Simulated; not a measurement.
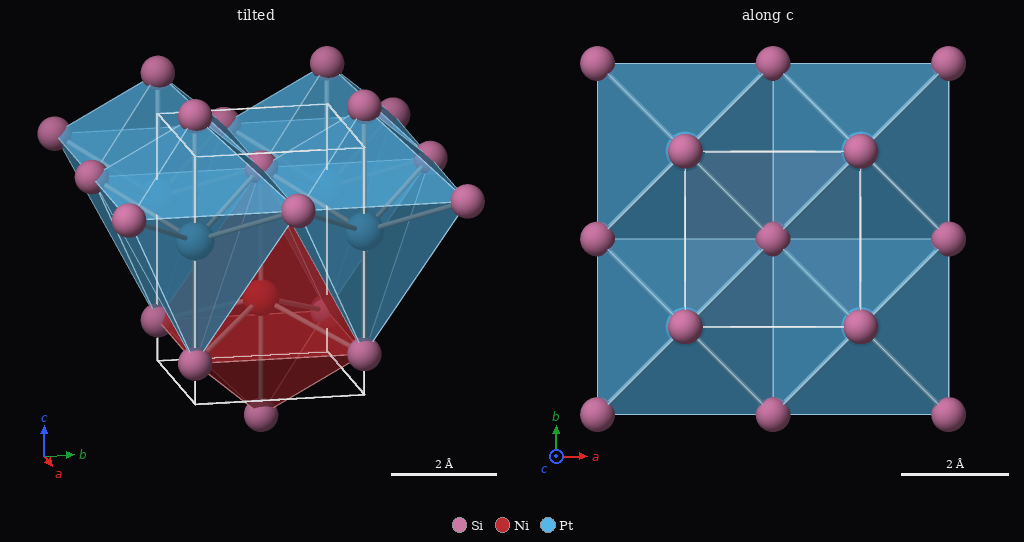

This polyhedral model is shown slightly off an axis and along the c axis. The conventional unit cell is outlined; an atom on or near a face, edge or corner is repeated at each equivalent position. A few atoms beyond the faces are included.

Si2NiPt, space group P4mm (No. 99), a = 3.308 Å, b = 3.308 Å, c = 4.885 Å, α = 90.00°, β = 90.00°, γ = 90.00°. The initial geometry was a structure type filled with these elements by a generator (whether the compound takes this form wasn't checked). Earlier steps of the study may have refined or changed the cell and positions. The program was used for an electronic-structure calculation on it.

This one geometry was computed with an electronic-structure code (DFT, plane waves, PAW) at three levels of theory: PBE with spin-orbit coupling, PBE and r2SCAN.

### Which level gives the highest pressure at this volume, and what does that say about its equilibrium volume?

Highest: PBE with spin-orbit coupling (-0.3 GPa) and PBE (0.0 GPa), which points to the largest equilibrium volume. Lowest, with the smallest volume: r2SCAN (-4.7 GPa). Levels within 0.5 GPa of each other can't be told apart.

### How does the band gap change with the level of theory?

All levels give a metal.

### Collect the results in a table.

| level | cutoff (eV) | k-mesh of the run's cell | gap (eV) | pressure (GPa) |
| --- | --- | --- | --- | --- |
| PBE with spin-orbit coupling | 420 | 14×14×10 | metal | -0.3 |
| PBE | 420 | 14×14×10 | metal | 0.0 |
| r2SCAN | 500 | 14×14×10 | metal | -4.7 |

Gaps are taken on the k-mesh, the band path or extra points of each run.

Wall time of the runs with 4 atoms in the input: PBE single point, 34 s; r2SCAN single point, 61 s; PBE single point with spin-orbit coupling, 76 s. They ran on 4 threads of Intel Xeon Platinum 8259CL (Skylake/Cascade Lake). Launch command: `dft run input.yaml --threads 4 --pin off --max-ram 8192MiB --backend cpu --events-out ev --progress --plain --runs-dir out`. This isn't a like-for-like benchmark. The hosts were shared with other jobs. The program was a development build.
